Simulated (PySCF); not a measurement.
**doublet [C4H6]+: levels of theory compared**

We compute a comparison of 6 runs (UHF/STO-3G, UHF/3-21G, UB3LYP/6-31G*, U-wB97M-V/def2-SVP, UB2PLYP/def2-SVP, USCS-MP2/def2-SVP) of doublet [C4H6]+. The job is set up through a Python script.

The results are computed with PySCF 2.14.0.

1 further run of the same task is left out (set aside as unsound or not needed).

## Step 1: The structure to begin with

The species is [C4H6]+ (10 atoms), meant as a doublet with charge +1. As SMILES of the parent species, `C=C1CC1`. The coordinates come from a PBE0-D4/def2-TZVP relaxation. That shape belongs to the parent species and isn't relaxed for this state.

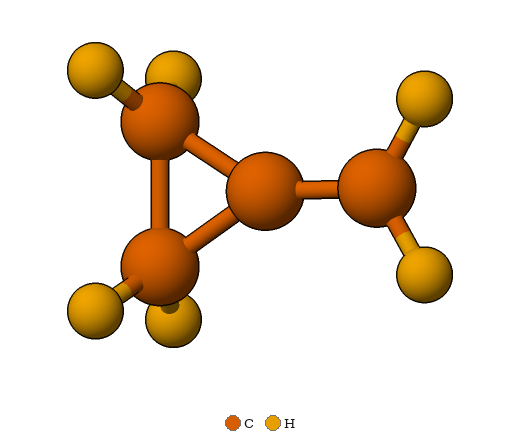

The structure, seen from a chosen angle (carbon orange, hydrogen amber).

## Step 2: The energy at UHF/STO-3G (run 1)

input.py

```python
from pyscf import gto

molecule = gto.M(
    atom='''
C   -1.246550   0.749310  -0.827290
C   -0.267200   0.160900  -0.177320
C    0.559730  -1.024530   0.014480
C    0.756050   0.233700   0.858730
H   -1.784520   0.237140  -1.617880
H   -1.546990   1.765000  -0.593050
H    0.122140  -1.892780   0.496620
H    1.316520  -1.257730  -0.727620
H    1.642590   0.831980   0.674530
H    0.448240   0.197000   1.898790
''',
    verbose=4,
    spin=1,
    charge=1,
    basis='sto-3g',
    max_memory=1860,
)

myscf = molecule.UHF()
myscf.conv_tol = 1e-10
myscf.kernel()
if not myscf.converged:
    myscf = myscf.newton().run(myscf.mo_coeff, myscf.mo_occ)

energy = myscf.e_tot
print(f'total energy: {energy:.8f} hartree')
```

Launch:

```bash
OMP_NUM_THREADS=1 python input.py
```

What it wrote:

```text
PySCF version 2.14.0

[... 98 lines left out ...]
converged SCF energy = -152.746766790877  <S^2> = 0.75504853  2S+1 = 2.0050422
total energy: -152.74676679 hartree
```

Wall time 0.66 s (1 thread of Arm Neoverse V2, shared host); peak memory 0.12 GiB.

## Step 3: A single-point energy at UHF/3-21G (run 2)

job.py

```python
from pyscf import gto

system = gto.M(
    atom=[
    ('C', (-1.246550, 0.749310, -0.827290)),
    ('C', (-0.267200, 0.160900, -0.177320)),
    ('C', (0.559730, -1.024530, 0.014480)),
    ('C', (0.756050, 0.233700, 0.858730)),
    ('H', (-1.784520, 0.237140, -1.617880)),
    ('H', (-1.546990, 1.765000, -0.593050)),
    ('H', (0.122140, -1.892780, 0.496620)),
    ('H', (1.316520, -1.257730, -0.727620)),
    ('H', (1.642590, 0.831980, 0.674530)),
    ('H', (0.448240, 0.197000, 1.898790)),
],
    charge=1,
    max_memory=1860,
    verbose=3,
    basis='3-21g',
    spin=1,
)

mf = system.UHF()
mf.conv_tol = 1e-10
mf.kernel()
if not mf.converged:
    mf = mf.newton().run(mf.mo_coeff, mf.mo_occ)

e_final = mf.e_tot
print(f'total energy: {e_final:.8f} hartree')
```

Launch:

```bash
OMP_NUM_THREADS=1 python job.py
```

What it wrote:

```text
converged SCF energy = -153.705707454179  <S^2> = 0.75453546  2S+1 = 2.0045303
total energy: -153.70570745 hartree
```

Run time: 0.74 s. Hardware: 1 thread of Arm Neoverse V2, shared host; peak memory 0.12 GiB.

Runs 3 to 5 aren't shown in full; the table further down has their settings and results.

## Step 4: A single-point energy at USCS-MP2/def2-SVP (run 6)

geometry.xyz

```xyz
10
C4H6
C     -1.246550     0.749310    -0.827290
C     -0.267200     0.160900    -0.177320
C      0.559730    -1.024530     0.014480
C      0.756050     0.233700     0.858730
H     -1.784520     0.237140    -1.617880
H     -1.546990     1.765000    -0.593050
H      0.122140    -1.892780     0.496620
H      1.316520    -1.257730    -0.727620
H      1.642590     0.831980     0.674530
H      0.448240     0.197000     1.898790
```

run.py

```python
from pyscf import gto, scf, mp

system = gto.Mole()
system.atom = 'geometry.xyz'
system.verbose = 4
system.spin = 1
system.basis = 'def2-svp'
system.charge = 1
system.max_memory = 1860
system.build()

hf = scf.UHF(system)
hf.conv_tol = 1e-10
hf.kernel()
if not hf.converged:
    hf = hf.newton().run(hf.mo_coeff, hf.mo_occ)

pt = mp.MP2(hf, frozen=4).run()
e_tot = hf.e_tot + 1.2 * pt.e_corr_os + pt.e_corr_ss / 3
print(f'total energy: {e_tot:.8f} hartree')
```

Launch:

```bash
OMP_NUM_THREADS=1 python run.py
```

What it wrote:

```text
PySCF version 2.14.0

[... 102 lines left out ...]
converged SCF energy = -154.469025366275  <S^2> = 0.7548436  2S+1 = 2.0048377
[... 1 line left out ...]
******** <class 'pyscf.mp.ump2.UMP2'> ********
nocc = (np.int64(11), np.int64(10)), nmo = (82, 82)
frozen orbitals 4
E(UMP2) = -154.955895351133  E_corr = -0.486869984857356
E(SCS-UMP2) = -154.95473414411  E_corr = -0.485708777834895
E_corr(same-spin) = -0.113694466146844
E_corr(oppo-spin) = -0.373175518710511
total energy: -154.95473414 hartree
```

Run time: 2.5 s. Hardware: 1 thread of Arm Neoverse V2, shared host; peak memory 0.2 GiB.

## Step 5: Overview of the runs

| run | level | integration grid | nlc grid | energy (Eh) | HOMO energy (eV) | LUMO energy (eV) | ⟨S²⟩ | wall time |
| --- | --- | --- | --- | --- | --- | --- | --- | --- |
| 1 | UHF/STO-3G | – | – | -152.746767 | -17.90 | -5.83 | 0.755 | 0.66 s |
| 2 | UHF/3-21G | – | – | -153.705707 | -18.32 | -7.16 | 0.755 | 0.74 s |
| 3 | UB3LYP/6-31G* (spherical functions) | 5 | – | -155.609659 | -14.67 | -12.12 | 0.752 | 22 s |
| 4 | U-wB97M-V/def2-SVP | 5 | 1 | -155.403302 | -17.43 | -9.78 | 0.752 | 2.3 min |
| 5 | UB2PLYP/def2-SVP | 5 | – | -155.305506 | -16.28 | -10.21 | 0.753 | 31 s |
| 6 | USCS-MP2/def2-SVP | – | – | -154.954734 | -18.30 | -6.99 | 0.755 | 2.5 s |

## Step 6: Summary of results

```
                                                         quantity          value
                                              run 6: total energy  -154.95473 Eh
run 6: HOMO energy (Hartree–Fock orbitals) (highest over α and β)      -18.30 eV
 run 6: LUMO energy (Hartree–Fock orbitals) (lowest over α and β)       -6.99 eV
               run 6: correlation energy (4 core orbitals frozen)     -485.7 mEh
                         run 6: ⟨S²⟩ of the reference determinant          0.755
```

What this shows: Totals of different functionals can't be ranked against each other. In run 1 the basis is minimal, so the values are rough. All runs together took 3.2 min, the longest 2.3 min.
